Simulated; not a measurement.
## Nudged elastic band of C2H9GeNSi (part 2 of 2)

Continued. System: C2H9GeNSi. Method: RHF/def2-SVP. It belongs to a series of runs on one base structure; here: band between the two ends.

Geometry of the input (Å):
```
N  -1.6094  -0.2103  1.6819
C  -0.5090  -0.7791  1.8882
Ge 0.6805  -1.1534  0.3558
C  -0.0334  -0.2315  -1.2192
Si 0.3527  1.6081  -1.3790
H  -2.1363  -0.0738  2.5337
H  -0.1973  -1.0773  2.8979
H  0.7289  -2.6757  0.1381
H  2.1030  -0.6852  0.7148
H  0.3215  -0.7431  -2.1181
H  -1.1184  -0.3576  -1.1777
H  1.8017  1.8032  -1.6429
H  -0.4065  2.2040  -2.5067
H  0.0089  2.3424  -0.1379
```

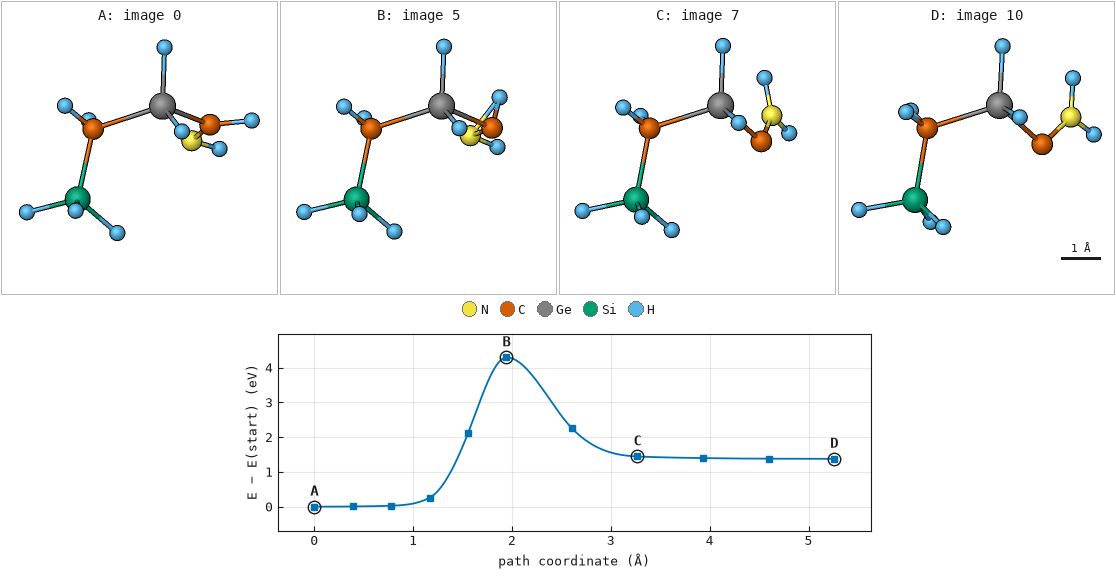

Images of the last band (counted from 0; ball-and-stick, seen at a tilt) above the energy along the path; the line is a cubic interpolation that uses the forces. The highest image is number 5, 4.295 eV above the start and 2.918 eV above the end (the climbing image); the end lies 1.377 eV above the start. The path is 5.26 Å long. The band converged in 27 iterations.

```
Total energy: -68003.49007013 eV, -2499.0821656562 hartree
Atom 0 at    -1.452013    -0.251736     1.825051 Å, force     0.000954    -0.002199     0.000116 eV/Å
Atom 1 at    -0.186119    -0.600767     2.061917 Å, force    -0.001794    -0.006892     0.001175 eV/Å
Atom 2 at     0.805429    -1.087220     0.406220 Å, force     0.001421     0.005132    -0.000357 eV/Å
Atom 3 at     0.019962    -0.241844    -1.191277 Å, force    -0.001031    -0.001169    -0.001561 eV/Å
Atom 4 at     0.312741     1.607756    -1.408982 Å, force     0.000241    -0.000374     0.001770 eV/Å
Atom 5 at    -1.917000    -0.008135     2.694894 Å, force     0.001705     0.003168    -0.000022 eV/Å
Atom 6 at    -1.151243    -1.348203     2.398038 Å, force    -0.001305     0.001341    -0.001169 eV/Å
Atom 7 at     0.754723    -2.622098     0.280034 Å, force     0.000030     0.001442     0.001283 eV/Å
Atom 8 at     2.268940    -0.661883     0.591966 Å, force     0.000554    -0.000059     0.000881 eV/Å
Atom 9 at     0.395969    -0.760600    -2.078102 Å, force    -0.000356    -0.000155    -0.000434 eV/Å
Atom 10 at    -1.057891    -0.421818    -1.146472 Å, force    -0.000340     0.000185    -0.000609 eV/Å
Atom 11 at     1.753599     1.880751    -1.639804 Å, force    -0.000002    -0.000068    -0.000631 eV/Å
Atom 12 at    -0.451993     2.132266    -2.568090 Å, force    -0.000468    -0.000272     0.000138 eV/Å
Atom 13 at    -0.108203     2.354331    -0.196592 Å, force     0.000392    -0.000078    -0.000581 eV/Å
Dipole moment:    -0.341270    -0.199343     0.054514 e Å
this run last wrote the band of iteration 27 to [file]; this run last wrote the band within `neb.f_tol` of iteration 25 to [file]
```

**The last band as extended XYZ (Å, eV, eV/Å)**
```
14
Properties=species:S:1:pos:R:3:forces:R:3 image=0 energy=-68007.78532
N    -1.6094   -0.2103    1.6819   -0.0108   0.0047   0.0025
C    -0.5090   -0.7791    1.8882    0.0143   0.0001   0.0134
Ge    0.6805   -1.1534    0.3558   -0.0008  -0.0026   0.0032
C    -0.0334   -0.2315   -1.2192    0.0004   0.0005  -0.0005
Si    0.3527    1.6081   -1.3790    0.0012   0.0033  -0.0005
H    -2.1363   -0.0738    2.5337    0.0012  -0.0038  -0.0026
H    -0.1973   -1.0773    2.8979   -0.0052   0.0034  -0.0140
H     0.7289   -2.6757    0.1381    0.0020   0.0002  -0.0020
H     2.1030   -0.6852    0.7148   -0.0027  -0.0011  -0.0013
H     0.3215   -0.7431   -2.1181    0.0011  -0.0007  -0.0005
H    -1.1184   -0.3576   -1.1777    0.0002   0.0003   0.0015
H     1.8017    1.8032   -1.6429   -0.0021  -0.0014   0.0000
H    -0.4065    2.2040   -2.5067    0.0003  -0.0009   0.0013
H     0.0089    2.3424   -0.1379    0.0010  -0.0019  -0.0005
14
Properties=species:S:1:pos:R:3:forces:R:3 image=1 energy=-68007.77888
N    -1.5114   -0.0540    1.7274   -0.0102  -0.0035  -0.0125
C    -0.5305   -0.8226    1.8831    0.0082   0.0134   0.0099
Ge    0.6865   -1.1541    0.3631   -0.0084  -0.0115  -0.0028
C    -0.0203   -0.2364   -1.2175   -0.0009   0.0026  -0.0018
Si    0.3297    1.6106   -1.3849    0.0006  -0.0013  -0.0013
H    -2.0591    0.0451    2.5713   -0.0062  -0.0141  -0.0032
H    -0.3345   -1.3143    2.8445    0.0160   0.0144   0.0074
H     0.7697   -2.6737    0.1326   -0.0002  -0.0014  -0.0041
H     2.0943   -0.6626    0.7466   -0.0037  -0.0011   0.0018
H     0.3598   -0.7410   -2.1103   -0.0019   0.0004  -0.0007
H    -1.1033   -0.3836   -1.1977   -0.0006   0.0016   0.0005
H     1.7768    1.8299   -1.6406    0.0019  -0.0019   0.0015
H    -0.4302    2.1730   -2.5298    0.0023   0.0033   0.0024
H    -0.0406    2.3546   -0.1591    0.0032  -0.0011   0.0030
14
Properties=species:S:1:pos:R:3:forces:R:3 image=2 energy=-68007.75723
N    -1.3946    0.0742    1.8004   -0.0204  -0.0060  -0.0225
C    -0.5508   -0.8528    1.8738   -0.0110  -0.0250   0.0021
Ge    0.7077   -1.1414    0.3773   -0.0242  -0.0149  -0.0108
C    -0.0048   -0.2351   -1.2079   -0.0063   0.0010  -0.0081
Si    0.3127    1.6168   -1.3947    0.0030   0.0004   0.0013
H    -1.9967    0.1054    2.6118    0.0001   0.0224  -0.0013
H    -0.5243   -1.5304    2.7359    0.0744   0.0147   0.0437
H     0.8009   -2.6614    0.1527    0.0132  -0.0097  -0.0323
H     2.1140   -0.6396    0.7519   -0.0410   0.0078   0.0463
H     0.3828   -0.7404   -2.0971    0.0017   0.0047  -0.0066
H    -1.0854   -0.3993   -1.1895   -0.0051   0.0043  -0.0168
H     1.7569    1.8591   -1.6462    0.0041  -0.0054   0.0016
H    -0.4499    2.1442   -2.5549    0.0055   0.0028   0.0019
H    -0.0817    2.3715   -0.1847    0.0061   0.0030   0.0015
14
Properties=species:S:1:pos:R:3:forces:R:3 image=3 energy=-68007.52820
N    -1.3511    0.1304    1.8428    0.2392   0.7827   0.1687
C    -0.5052   -0.7943    1.8909   -0.7875  -0.4180  -0.5071
Ge    0.7735   -1.1035    0.4011   -0.1476  -0.0564  -0.0073
C     0.0101   -0.2358   -1.1879    0.0058   0.0063   0.0020
Si    0.3080    1.6175   -1.3972   -0.0024   0.0122   0.0206
H    -1.9889    0.0134    2.6189   -0.2925   0.2526  -0.2745
H    -0.7614   -1.5719    2.6020    1.0355  -0.5916   0.4685
H     0.7599   -2.6340    0.2465    0.0783  -0.0445  -0.0847
H     2.2344   -0.6661    0.6210   -0.1714   0.0450   0.2224
H     0.3809   -0.7531   -2.0778    0.0217   0.0073   0.0113
H    -1.0683   -0.4096   -1.1418    0.0043   0.0061  -0.0156
H     1.7499    1.8749   -1.6482    0.0007  -0.0123  -0.0058
H    -0.4604    2.1396   -2.5561    0.0058  -0.0217  -0.0010
H    -0.0945    2.3633   -0.1854    0.0102   0.0322   0.0025
14
Properties=species:S:1:pos:R:3:forces:R:3 image=4 energy=-68005.67029
N    -1.4053   -0.0251    1.8056    0.7486   4.3838  -0.5037
C    -0.3498   -0.7082    1.9928   -3.3180  -2.0055  -1.3215
Ge    0.8011   -1.0913    0.4066   -0.0395  -0.0021   0.1342
C     0.0136   -0.2386   -1.1874    0.0072   0.0065   0.0895
Si    0.3107    1.6129   -1.4033   -0.0291   0.0551   0.0610
H    -1.9406   -0.0355    2.6668   -0.7133  -0.5454  -0.7239
H    -0.9757   -1.4489    2.5068    3.2844  -1.9176   2.0692
H     0.7478   -2.6244    0.2697    0.0385   0.0231  -0.0062
H     2.2670   -0.6705    0.5859   -0.0449   0.0325   0.1282
H     0.3847   -0.7576   -2.0778    0.0345  -0.0139   0.0808
H    -1.0645   -0.4143   -1.1415    0.0117   0.0095   0.0168
H     1.7528    1.8770   -1.6442   -0.0021  -0.0202  -0.0115
H    -0.4558    2.1389   -2.5610    0.0072  -0.0294  -0.0103
H    -0.0992    2.3565   -0.1903    0.0148   0.0237  -0.0027
14
Properties=species:S:1:pos:R:3:forces:R:3 image=5 energy=-68003.49007
N    -1.4520   -0.2517    1.8251    0.0010  -0.0022   0.0001
C    -0.1861   -0.6008    2.0619   -0.0018  -0.0069   0.0012
Ge    0.8054   -1.0872    0.4062    0.0014   0.0051  -0.0004
C     0.0200   -0.2418   -1.1913   -0.0010  -0.0012  -0.0016
Si    0.3127    1.6078   -1.4090    0.0002  -0.0004   0.0018
H    -1.9170   -0.0081    2.6949    0.0017   0.0032   0.0000
H    -1.1512   -1.3482    2.3980   -0.0013   0.0013  -0.0012
H     0.7547   -2.6221    0.2800    0.0000   0.0014   0.0013
H     2.2689   -0.6619    0.5920    0.0006  -0.0001   0.0009
H     0.3960   -0.7606   -2.0781   -0.0004  -0.0002  -0.0004
H    -1.0579   -0.4218   -1.1465   -0.0003   0.0002  -0.0006
H     1.7536    1.8808   -1.6398    0.0000  -0.0001  -0.0006
H    -0.4520    2.1323   -2.5681   -0.0005  -0.0003   0.0001
H    -0.1082    2.3543   -0.1966    0.0004  -0.0001  -0.0006
14
Properties=species:S:1:pos:R:3:forces:R:3 image=6 energy=-68005.53098
N    -1.3525   -0.5017    2.0775    0.5396  -1.4142   1.4578
C    -0.0962   -0.2116    1.8862    0.5248   2.2630  -1.0217
Ge    0.8426   -1.1017    0.4186    0.1932  -0.0984   0.0786
C     0.0267   -0.2455   -1.1774    0.0371  -0.0205   0.0802
Si    0.3103    1.6108   -1.4016    0.0202   0.0112   0.0433
H    -1.9010    0.0393    2.7213    0.0844   0.3116   0.1475
H    -1.4193   -1.4792    2.2704   -1.5872  -0.7608  -0.7480
H     0.7544   -2.6363    0.2810   -0.0466  -0.0937   0.0073
H     2.3024   -0.6797    0.5713    0.1817  -0.1421  -0.1110
H     0.3999   -0.7608   -2.0688    0.0186  -0.0076   0.0551
H    -1.0517   -0.4300   -1.1390    0.0334  -0.0291   0.0385
H     1.7485    1.8851   -1.6422    0.0093  -0.0043  -0.0064
H    -0.4578    2.1217   -2.5682    0.0141  -0.0532  -0.0006
H    -0.1192    2.3604   -0.2004   -0.0228   0.0380  -0.0208
14
Properties=species:S:1:pos:R:3:forces:R:3 image=7 energy=-68006.34058
N    -1.2225   -0.6395    2.3372    0.0464  -0.0397   0.0554
C    -0.1741   -0.0498    1.8505   -0.0241   0.0306  -0.0052
Ge    0.7969   -1.0033    0.4295   -0.0164   0.0244   0.0024
C     0.0662   -0.2196   -1.2261    0.0116   0.0051  -0.0130
Si    0.3236    1.6355   -1.4781    0.0040   0.0069  -0.0146
H    -1.8099   -0.1556    2.9946    0.0172  -0.0382   0.0570
H    -1.5276   -1.5792    2.1326   -0.0322  -0.0167  -0.0274
H     0.5783   -2.5399    0.4037   -0.0413   0.0213   0.0262
H     2.2994   -0.7301    0.5673   -0.0012  -0.0146  -0.0006
H     0.4806   -0.7529   -2.0862    0.0156   0.0032  -0.0052
H    -1.0096   -0.4242   -1.2217    0.0079   0.0028  -0.0180
H     1.7672    1.9306   -1.6538    0.0068   0.0086  -0.0024
H    -0.3967    2.0878   -2.6960    0.0160  -0.0051  -0.0269
H    -0.1849    2.4111   -0.3246   -0.0104   0.0114  -0.0276
14
Properties=species:S:1:pos:R:3:forces:R:3 image=8 energy=-68006.38750
N    -1.1606   -0.7242    2.4916    0.0025  -0.0062   0.0103
C    -0.2729   -0.0194    1.8594   -0.0062   0.0003   0.0019
Ge    0.6852   -0.9537    0.4152   -0.0083   0.0042  -0.0019
C     0.0678   -0.1801   -1.2868    0.0015   0.0028  -0.0045
Si    0.3448    1.6678   -1.5661    0.0025   0.0020  -0.0063
H    -1.7148   -0.3038    3.2181    0.0057  -0.0095   0.0143
H    -1.3716   -1.6985    2.3305    0.0104  -0.0083   0.0129
H     0.4050   -2.4821    0.4050   -0.0122   0.0034  -0.0003
H     2.1937   -0.7404    0.6021   -0.0080  -0.0010   0.0026
H     0.5490   -0.7282   -2.1024    0.0037   0.0020  -0.0011
H    -1.0044   -0.3861   -1.3664   -0.0002   0.0035  -0.0094
H     1.7965    1.9763   -1.5728    0.0027   0.0026   0.0054
H    -0.2188    2.0648   -2.8823    0.0133  -0.0009  -0.0116
H    -0.3119    2.4786   -0.5163   -0.0075   0.0051  -0.0123
14
Properties=species:S:1:pos:R:3:forces:R:3 image=9 energy=-68006.40444
N    -1.0723   -0.7348    2.6011    0.0021   0.0001   0.0004
C    -0.3319   -0.0016    1.8276   -0.0012  -0.0004   0.0000
Ge    0.5885   -0.9585    0.3736   -0.0028  -0.0001  -0.0015
C     0.0607   -0.1711   -1.3497    0.0006   0.0005  -0.0008
Si    0.3333    1.6833   -1.5932   -0.0004   0.0002  -0.0003
H    -1.5779   -0.3159    3.3632    0.0022  -0.0004   0.0029
H    -1.2063   -1.7327    2.5231    0.0028  -0.0012   0.0042
H     0.2545   -2.4765    0.3654   -0.0028   0.0002  -0.0007
H     2.1007   -0.8006    0.5926   -0.0016  -0.0008   0.0001
H     0.6070   -0.7033   -2.1345    0.0008   0.0006  -0.0002
H    -0.9998   -0.3895   -1.5099   -0.0001   0.0003  -0.0028
H     1.7477    2.0428   -1.3240   -0.0006   0.0011   0.0045
H     0.0262    2.0492   -3.0004    0.0048   0.0000  -0.0022
H    -0.5435    2.4801   -0.7060   -0.0036   0.0000  -0.0036
14
Properties=species:S:1:pos:R:3:forces:R:3 image=10 energy=-68006.40824
N    -0.9861   -0.6489    2.6243    0.0003   0.0148   0.0104
C    -0.2653    0.0216    1.7789   -0.0033  -0.0138  -0.0032
Ge    0.5505   -1.0230    0.3226    0.0023   0.0053   0.0027
C     0.0919   -0.1981   -1.4023   -0.0019  -0.0023  -0.0069
Si    0.2721    1.6799   -1.5414   -0.0006  -0.0068   0.0046
H    -1.4288   -0.1784    3.3954    0.0001  -0.0061  -0.0032
H    -1.1622   -1.6429    2.5985    0.0020   0.0028  -0.0047
H     0.0964   -2.5089    0.3299    0.0007   0.0015  -0.0013
H     2.0720   -0.9844    0.5341   -0.0007  -0.0023  -0.0005
H     0.7214   -0.6646   -2.1663   -0.0054   0.0032   0.0051
H    -0.9407   -0.4643   -1.6486    0.0062   0.0012   0.0000
H     1.5897    2.1268   -1.0276    0.0017   0.0008   0.0010
H     0.1785    2.0794   -2.9699   -0.0004   0.0012  -0.0036
H    -0.8024    2.3763   -0.7986   -0.0012   0.0004  -0.0004
```

**Summary**

| quantity | value |
| --- | --- |
| outcome | converged |
| highest image above the start | 4.295 eV |
| highest image above the end | 2.918 eV |
| wall time | 5.6 min (CPU time 11 min) |
| peak memory | 0.39 GiB |

**Remarks**

Whether the highest image is a saddle point, and of what order, was not checked.

Hardware: 2 threads of AMD EPYC 9R45 (Zen 5). The host was shared with other jobs. The program was a development build.
